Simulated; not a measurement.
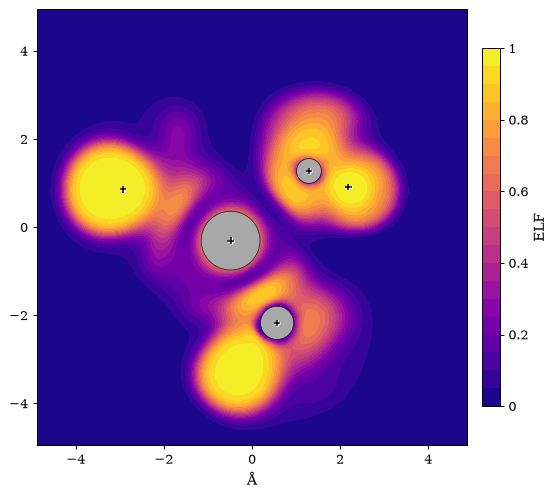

The ELF on a plane through atoms (crosses mark nuclei in the plane; grey discs cover the cores).

All numbers below come from an electronic-structure code, isolated molecule in a Gaussian basis; Kohn-Sham density functional theory, functional PBE0.

Candidates:
A. C₂GeP (SMILES P1=[C]2[Ge+]=[C]12) (charge +1)
B. C₂H₈FInO (SMILES [CH3][In-]([CH3])([OH2+])[F])
C. C₂OS (SMILES O=C=C=S)

### Which system is this?

Candidate B: C₂H₈FInO on the plane of atoms In4, O5 and H12, which holds C, In, O and H. C–In (2.15 Å): the ELF peaks at about 0.90 in the valence shell of C, 0.7 Å from its nucleus, and drops to about 0.15 between the two atoms. In–O (2.38 Å): the ELF is about 0.10 at the midpoint.

Time and hardware: 3 timed runs behind this (inputs of 4 to 13 atoms) took 5.7 to 9.3 s of wall time each, on 1 to 2 threads of Arm Neoverse V1. The hosts were shared with other jobs. The program was a development build.
